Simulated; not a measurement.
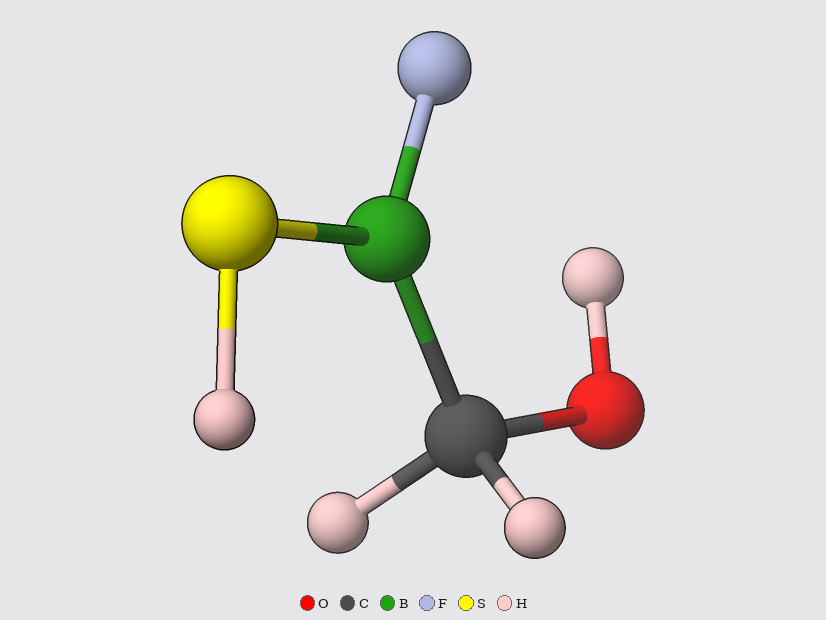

Starting geometry of the run.

Input:

```yaml
crystal:
  periodic: [false, false, false]
  atoms:
    - {symbol: O, position_ang: [-0.283594, -1.659310, -0.882534]}
    - {symbol: C, position_ang: [-0.204392, -0.705004, 0.156212]}
    - {symbol: B, position_ang: [0.248371, 0.728143, -0.298730]}
    - {symbol: F, position_ang: [0.344223, 0.975153, -1.604729]}
    - {symbol: S, position_ang: [0.616209, 2.100466, 0.807454]}
    - {symbol: H, position_ang: [-0.349702, -1.196182, -1.721557]}
    - {symbol: H, position_ang: [0.489067, -1.086495, 0.915789]}
    - {symbol: H, position_ang: [-1.175368, -0.612117, 0.672038]}
    - {symbol: H, position_ang: [0.403686, 1.409046, 1.938858]}
basis:
  gaussian: {orbitals: "6-31G*"}
hamiltonian: {xc: {name: r2SCAN}}
md: {timestep: 0.5 fs, n_steps: 50, ensemble: nve, temperature: 1000, initial_velocities: maxwell_boltzmann, seed: 102}
```

It was started with:

```sh
dft run in.yaml --threads 2 --pin off --events-out ev --progress --plain --max-ram 4352MiB
```

Result (its end):

```
mean field -17374.53822674 eV, -638.5025029477 hartree, gradient 1.7e-5 eV, S^2 0.000000; 1 other end points of the search recorded, 0 dependent functions left out
the calculation of the forces begins
reference -17374.53823339 eV, -638.5025031920 hartree; 24, 24 occupied and 63, 63 virtual orbitals, 961 factors
md step    50: t =    25.00 fs  T =   522.2 K  F+E_penalty+E_count = -17374.53822674 eV  E_kin = 0.472490 eV  conserved = -17374.06573630 eV  (31 SCF iters)
Total energy: -17374.53823339 eV, -638.5025031920 hartree
Atom 0 at    -0.355101    -1.515420    -0.885966 Å, force    -0.811642    -0.950424    -1.624411 eV/Å
Atom 1 at    -0.086030    -0.720407     0.228797 Å, force    -0.631442     1.570139    -1.517440 eV/Å
Atom 2 at     0.327717     0.747426    -0.307543 Å, force    -0.793019    -1.919989    -1.025287 eV/Å
Atom 3 at     0.423938     0.928715    -1.654145 Å, force    -0.074055     0.094992     1.349515 eV/Å
Atom 4 at     0.541213     2.061407     0.799622 Å, force     0.625036     2.278754     0.656659 eV/Å
Atom 5 at    -1.167500    -1.116384    -1.268346 Å, force     0.618492    -0.491548    -0.064639 eV/Å
Atom 6 at     0.750760    -1.133895     0.703230 Å, force     1.472731    -0.905107     1.098693 eV/Å
Atom 7 at    -0.952793    -0.836550     0.863981 Å, force    -0.234074     0.688730     1.109461 eV/Å
Atom 8 at     0.493752     1.411527     1.970835 Å, force    -0.172028    -0.365549     0.017451 eV/Å
Dipole moment:    -0.236180     0.012901     0.408088 e Å
```

The calculation finished and met its thresholds.

Time and hardware: the run behind this (9 atoms in its input) took 2.4 min of wall time on 2 threads of Arm Neoverse V1. The host was shared, so the time is rough. The program was a development build.
